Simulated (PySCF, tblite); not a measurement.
# C₂H₃F: deprotonation, NMR shifts, part 3 of 3

tblite 0.8.0 and PySCF 2.14.0. Atoms count from 0.

## (19) Single point (C2H2F−, [CH-]=CF): wB97X-D3(BJ)/ma-def2-TZVP in dichloromethane

Geometry: PBE0-D3(BJ)/ma-def2-SVP.

Job settings and geometry (Å):

```
{"job": {"kind": "sp", "xc": "wB97X", "basis": "ma-def2-TZVP", "d3": "d3bj", "grid": 2, "solvent": "dichloromethane"}, "charge": -1, "multiplicity": 1}
C     -0.804998     0.376430     0.018736
C      0.516648     0.345433    -0.020753
F      1.315157     1.486652     0.255846
H     -1.157257    -0.646604    -0.238108
H      1.248109    -0.455446    -0.246259
```

The log of the run:

```text
final grid: 44768 points
cycle   1  E = -177.3940576278  dE = -2.507e-03  |g| = 3.468e-02  |ddm| = 3.856e-01
cycle   2  E = -177.3943759275  dE = -3.183e-04  |g| = 2.563e-02  |ddm| = 1.263e-01
cycle   3  E = -177.3945573420  dE = -1.814e-04  |g| = 6.051e-03  |ddm| = 3.767e-02
cycle   4  E = -177.3945787415  dE = -2.140e-05  |g| = 2.836e-03  |ddm| = 3.583e-02
cycle   5  E = -177.3945826778  dE = -3.936e-06  |g| = 7.650e-04  |ddm| = 1.725e-02
cycle   6  E = -177.3945829475  dE = -2.696e-07  |g| = 3.542e-04  |ddm| = 4.130e-03
cycle   7  E = -177.3945830242  dE = -7.671e-08  |g| = 1.086e-04  |ddm| = 2.246e-03
cycle   8  E = -177.3945830364  dE = -1.226e-08  |g| = 1.897e-05  |ddm| = 9.783e-04
cycle   9  E = -177.3945830369  dE = -4.651e-10  |g| = 3.796e-06  |ddm| = 1.266e-04
converged SCF energy = -177.3945830369
```

Wall time 1.8 s (1 thread of Arm Neoverse V1, shared host).

## (20) Deprotonation: wB97X-D3(BJ)/ma-def2-TZVP

This step combines the energies above: geometries from PBE0-D3(BJ)/ma-def2-SVP, zero-point and thermal terms from PBE0-D3(BJ)/ma-def2-SVP.

Job settings and geometry (Å):

```
{"job": {"kind": "ac", "geom": {"xc": "PBE0", "basis": "ma-def2-SVP", "d3": "d3bj", "grid": 1}, "hess": 1, "level": {"xc": "wB97X", "basis": "ma-def2-TZVP", "d3": "d3bj", "solvents": ["dichloromethane"]}}, "charge": 0, "multiplicity": 1}
C     -0.698638    -0.089817     0.001952
C      0.606193     0.145898    -0.025319
F      1.512211    -0.823547     0.126910
H     -1.095820    -1.095659     0.152278
H     -1.392012     0.741795    -0.129342
H      1.071836     1.125285    -0.170904
```

Output (the driver's rows laid out field by field):

```text
deprotonation site by site, wB97X-D3(BJ)/ma-def2-TZVP // PBE0-D3(BJ)/ma-def2-SVP

row 1
  formula                 C2H2F
  charge                  -1
  multiplicity            1
  smiles                  C=[C-]F
  kept                    yes
  pieces                  1
  point_group             Cs
  atom                    1
  element                 C
  electronic              1674.19
  enthalpy                1641.6
  free_energy             1609.2
  solution                dichloromethane 1374.0
  share_gas               0.9978
  share_solution          dichloromethane 0.9916

row 2
  formula                 C2H2F
  charge                  -1
  multiplicity            1
  smiles                  [CH-]=CF
  kept                    yes
  pieces                  1
  point_group             Cs
  atom                    0
  element                 C
  electronic              1688.98
  enthalpy                1656.32
  free_energy             1624.34
  solution                dichloromethane 1385.84
  share_gas               0.002221
  share_solution          dichloromethane 0.008358
```

Run time: 75 s. Hardware: 1 thread of Arm Neoverse V1, shared host.

Energy needed to remove a proton (kJ/mol, gas phase, 298 K for the thermal columns):

```
site   product  electronic  enthalpy  free energy
  C1   C=[C-]F      1674.2    1641.6       1609.2
  C0  [CH-]=CF      1689.0    1656.3       1624.3
```

Free energies in a continuum (kJ/mol, same sign; the bare proton is left unsolvated, so these are no solution acidities or basicities): dichloromethane: C1 1374.0, C0 1385.8.

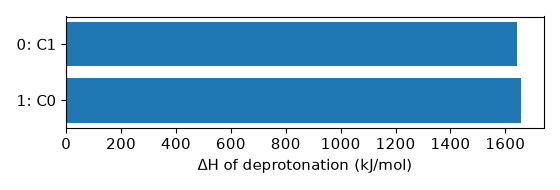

Energy needed to remove a proton, as enthalpies.

## (21) NMR shifts: GIAO PBE0/pcSseg-1

Job settings and geometry (Å):

```
{"job": {"kind": "nmr", "xc": "PBE0", "basis": "pcSseg-1", "pop": false}, "charge": 0, "multiplicity": 1}
C     -0.698638    -0.089817     0.001952
C      0.606193     0.145898    -0.025319
F      1.512211    -0.823547     0.126910
H     -1.095820    -1.095659     0.152278
H     -1.392012     0.741795    -0.129342
H      1.071836     1.125285    -0.170904
```

With the program's defaults for keys left out, this is: GIAO PBE0/pcSseg-1 NMR shielding, non-relativistic, gas phase.

The log of the run:

```text
coarse grid: 5120 points
cycle   1  E = -177.5551364646  dE =  2.447e-01  |g| = 4.382e-01  |ddm| = 2.001e+00
cycle   2  E = -177.5296615992  dE =  2.547e-02  |g| = 5.831e-01  |ddm| = 5.671e-01
cycle   3  E = -177.5899099485  dE = -6.025e-02  |g| = 5.779e-02  |ddm| = 3.395e-01
cycle   4  E = -177.5906574767  dE = -7.475e-04  |g| = 2.373e-02  |ddm| = 6.102e-02
cycle   5  E = -177.5907753221  dE = -1.178e-04  |g| = 7.700e-03  |ddm| = 1.948e-02
cycle   6  E = -177.5907859772  dE = -1.066e-05  |g| = 2.340e-03  |ddm| = 6.594e-03
cycle   7  E = -177.5907872371  dE = -1.260e-06  |g| = 1.416e-04  |ddm| = 1.495e-03
final grid: 50136 points
cycle   8  E = -177.6147161365  dE = -1.336e-05  |g| = 4.708e-03  |ddm| = 1.153e-02
cycle   9  E = -177.6147145594  dE =  1.577e-06  |g| = 5.802e-03  |ddm| = 6.545e-03
cycle  10  E = -177.6147213649  dE = -6.806e-06  |g| = 8.890e-04  |ddm| = 3.504e-03
cycle  11  E = -177.6147214892  dE = -1.243e-07  |g| = 1.041e-04  |ddm| = 6.333e-04
cycle  12  E = -177.6147214901  dE = -9.188e-10  |g| = 7.070e-05  |ddm| = 1.117e-04
cycle  13  E = -177.6147214914  dE = -1.252e-09  |g| = 1.146e-05  |ddm| = 5.470e-05
cycle  14  E = -177.6147214914  dE = -3.055e-11  |g| = 8.341e-07  |ddm| = 7.437e-06
converged SCF energy = -177.6147214914

GIAO shielding tensors (ppm)
atom      isotropic    diamagn.    paramagn.     s11        s22        s33       span
  0 C       83.970     257.160    -173.190    -24.778    115.302    161.386    186.163
  1 C       19.886     249.973    -230.088    -87.449     67.047     80.059    167.509
  2 F      274.830     472.477    -197.647    168.308    268.747    387.435    219.128
  3 H       26.197      29.839      -3.642     23.507     25.188     29.897      6.390
  4 H       26.681      30.077      -3.396     24.809     26.229     29.004      4.195
  5 H       24.509      29.195      -4.686     22.179     24.496     26.851      4.671
```

Wall time 1.6 s (1 thread of Arm Neoverse V1, shared host).

No reference compound was run at this level, so shieldings alone are listed.

```
atoms                         environment  σ (ppm)
   C1                           alkene CH     19.9
   C0                terminal =CH2 carbon     84.0
   H5            hydrogen on an alkene CH    24.51
   H3  hydrogen on a terminal =CH2 carbon    26.20
   H4  hydrogen on a terminal =CH2 carbon    26.68
   F2                    vinylic fluorine    274.8
```

## (22) NMR shifts (C2H2F−, C=[C-]F): GIAO PBE0/pcSseg-1

Job settings and geometry (Å):

```
{"job": {"kind": "nmr", "xc": "PBE0", "basis": "pcSseg-1", "pop": false}, "charge": -1, "multiplicity": 1}
C     -0.600882    -0.109654     0.280007
C      0.647108     0.247802    -0.112285
F      1.160868    -0.767931    -0.988091
H     -1.105106    -1.039561    -0.044054
H     -1.152064     0.553689     0.957230
```

With the program's defaults for keys left out, this is: GIAO PBE0/pcSseg-1 NMR shielding, non-relativistic, gas phase.

The log of the run:

```text
coarse grid: 4504 points
cycle   1  E = -176.8713007246  dE =  1.011e-01  |g| = 5.520e-01  |ddm| = 1.926e+00
cycle   2  E = -176.8582188442  dE =  1.308e-02  |g| = 6.927e-01  |ddm| = 1.321e+00
cycle   3  E = -176.9399551072  dE = -8.174e-02  |g| = 8.454e-02  |ddm| = 6.526e-01
cycle   4  E = -176.9412503353  dE = -1.295e-03  |g| = 3.503e-02  |ddm| = 8.443e-02
cycle   5  E = -176.9414870401  dE = -2.367e-04  |g| = 6.423e-03  |ddm| = 3.545e-02
cycle   6  E = -176.9414942065  dE = -7.166e-06  |g| = 3.887e-03  |ddm| = 8.862e-03
cycle   7  E = -176.9414981283  dE = -3.922e-06  |g| = 2.243e-04  |ddm| = 4.461e-03
final grid: 44768 points
cycle   8  E = -176.9672014129  dE = -1.386e-05  |g| = 5.258e-03  |ddm| = 1.277e-02
cycle   9  E = -176.9671963793  dE =  5.034e-06  |g| = 7.654e-03  |ddm| = 1.113e-02
cycle  10  E = -176.9672080224  dE = -1.164e-05  |g| = 8.268e-04  |ddm| = 5.357e-03
cycle  11  E = -176.9672081507  dE = -1.283e-07  |g| = 1.373e-04  |ddm| = 8.229e-04
cycle  12  E = -176.9672081535  dE = -2.862e-09  |g| = 3.875e-05  |ddm| = 1.583e-04
cycle  13  E = -176.9672081538  dE = -2.613e-10  |g| = 2.387e-05  |ddm| = 5.124e-05
converged SCF energy = -176.9672081538

GIAO shielding tensors (ppm)
atom      isotropic    diamagn.    paramagn.     s11        s22        s33       span
  0 C       95.053     255.060    -160.008    -24.175    134.549    174.785    198.960
  1 C     -107.507     253.133    -360.640   -352.993     12.837     17.634    370.626
  2 F      205.448     479.498    -274.050     19.619    231.558    365.165    345.546
  3 H       26.331      31.622      -5.291     19.984     27.198     31.812     11.829
  4 H       28.187      32.450      -4.262     26.420     27.757     30.384      3.964
```

Run time: 1.3 s. Hardware: 1 thread of Arm Neoverse V1, shared host.

No reference compound was run at this level, so shieldings alone are listed.

```
atoms                         environment  σ (ppm)
   C1                    carbanion centre   -107.5
   C0                terminal =CH2 carbon     95.1
   H3  hydrogen on a terminal =CH2 carbon    26.33
   H4  hydrogen on a terminal =CH2 carbon    28.19
   F2                    vinylic fluorine    205.4
```

## (23) NMR shifts (C2H2F−, [CH-]=CF): GIAO PBE0/pcSseg-1

Job settings and geometry (Å):

```
{"job": {"kind": "nmr", "xc": "PBE0", "basis": "pcSseg-1", "pop": false}, "charge": -1, "multiplicity": 1}
C     -0.804998     0.376430     0.018736
C      0.516648     0.345433    -0.020753
F      1.315157     1.486652     0.255846
H     -1.157257    -0.646604    -0.238108
H      1.248109    -0.455446    -0.246259
```

With the program's defaults for keys left out, this is: GIAO PBE0/pcSseg-1 NMR shielding, non-relativistic, gas phase.

The log of the run:

```text
coarse grid: 4504 points
cycle   1  E = -176.8371927783  dE =  1.880e-01  |g| = 6.382e-01  |ddm| = 1.882e+00
cycle   2  E = -176.7597097176  dE =  7.748e-02  |g| = 8.574e-01  |ddm| = 1.893e+00
cycle   3  E = -176.9313266968  dE = -1.716e-01  |g| = 1.310e-01  |ddm| = 1.235e+00
cycle   4  E = -176.9356334279  dE = -4.307e-03  |g| = 4.356e-02  |ddm| = 1.499e-01
cycle   5  E = -176.9360171103  dE = -3.837e-04  |g| = 1.362e-02  |ddm| = 3.839e-02
cycle   6  E = -176.9360477170  dE = -3.061e-05  |g| = 4.433e-03  |ddm| = 1.361e-02
cycle   7  E = -176.9360522645  dE = -4.547e-06  |g| = 5.857e-04  |ddm| = 5.116e-03
final grid: 44768 points
cycle   8  E = -176.9617422214  dE = -1.292e-05  |g| = 4.961e-03  |ddm| = 1.301e-02
cycle   9  E = -176.9617386588  dE =  3.563e-06  |g| = 6.863e-03  |ddm| = 1.034e-02
cycle  10  E = -176.9617479727  dE = -9.314e-06  |g| = 6.371e-04  |ddm| = 4.944e-03
cycle  11  E = -176.9617480487  dE = -7.603e-08  |g| = 1.443e-04  |ddm| = 7.234e-04
cycle  12  E = -176.9617480524  dE = -3.674e-09  |g| = 1.699e-05  |ddm| = 1.514e-04
cycle  13  E = -176.9617480524  dE = -1.512e-11  |g| = 1.514e-05  |ddm| = 2.505e-05
converged SCF energy = -176.9617480524

GIAO shielding tensors (ppm)
atom      isotropic    diamagn.    paramagn.     s11        s22        s33       span
  0 C       10.070     261.567    -251.497   -214.843     83.293    161.761    376.604
  1 C       42.466     250.879    -208.414    -91.911     54.620    164.688    256.599
  2 F      263.672     476.812    -213.140    174.178    228.346    388.491    214.313
  3 H       24.620      33.961      -9.340     14.472     28.453     30.935     16.463
  4 H       22.860      30.965      -8.106     19.017     20.255     29.307     10.290
```

Run time: 1.3 s. Hardware: 1 thread of Arm Neoverse V1, shared host.

No reference compound was run at this level, so shieldings alone are listed.

```
atoms                     environment  σ (ppm)
   C0                carbanion centre     10.1
   C1                       alkene CH     42.5
   H4        hydrogen on an alkene CH    22.86
   H3  hydrogen on a carbanion centre    24.62
   F2                vinylic fluorine    263.7
```

## (24) Spectra of the species

Job settings and geometry (Å):

```
{"job": {"kind": "ac", "geom": {"xc": "PBE0", "basis": "ma-def2-SVP", "d3": "d3bj", "grid": 1}, "hess": 1, "level": {"xc": "wB97X", "basis": "ma-def2-TZVP", "d3": "d3bj", "solvents": ["dichloromethane"]}, "spectra": true}, "charge": 0, "multiplicity": 1}
C     -0.698638    -0.089817     0.001952
C      0.606193     0.145898    -0.025319
F      1.512211    -0.823547     0.126910
H     -1.095820    -1.095659     0.152278
H     -1.392012     0.741795    -0.129342
H      1.071836     1.125285    -0.170904
```

The log of the run:

```text
nmr C=CF +0: GIAO PBE0/pcSseg-1 NMR shielding, non-relativistic, gas phase
nmr C=[C-]F -1: GIAO PBE0/pcSseg-1 NMR shielding, non-relativistic, gas phase
nmr [CH-]=CF -1: GIAO PBE0/pcSseg-1 NMR shielding, non-relativistic, gas phase
```

It took 4.3 s on 1 thread of Arm Neoverse V1, shared host.

This step only lists the spectra that were run on the species above.

## (25) What came out

This closing draws on all 3 parts.

```
                                           quantity                                                      value
          strongest single infrared mode (GFN2-xTB)                                      1123 cm⁻¹, 113 km/mol
                       zero-point energy (GFN2-xTB)                                              26.8 kcal/mol
                                        point group                                                         Cs
               rotational constants (main isotopes)                                     65.33, 10.62, 9.14 GHz
ΔH of deprotonation, C1 (wB97X-D3(BJ)/ma-def2-TZVP)                                              1641.6 kJ/mol
ΔH of deprotonation, C0 (wB97X-D3(BJ)/ma-def2-TZVP)                                              1656.3 kJ/mol
              shieldings of C, H, F (PBE0/pcSseg-1)  C1 19.9, C0 84.0, H5 24.5, H3 26.2, H4 26.7, F2 274.8 ppm
```

In words: No mode is imaginary among the 12: a minimum at this level. The strongest single mode, at 1123 cm⁻¹, is carried by C1, F2, H5, H3. GFN2-xTB is a fitted tight-binding method: band positions and strengths are rough. Its intensities can rank the bands wrongly. The optimisation took 2 steps and gained 0.020 eV; among the close pairs (by a distance rule), C0–H4 changed most, from 1.073 to 1.091 Å (PBE0/ma-def2-SVP). At wB97X-D3(BJ)/ma-def2-TZVP the ΔH of deprotonation runs from 1641.6 kJ/mol (C1) to 1656.3 kJ/mol (C0). At PBE0/pcSseg-1: Shielding is most anisotropic at F2 (span 219 ppm, paramagnetic term -198 ppm).
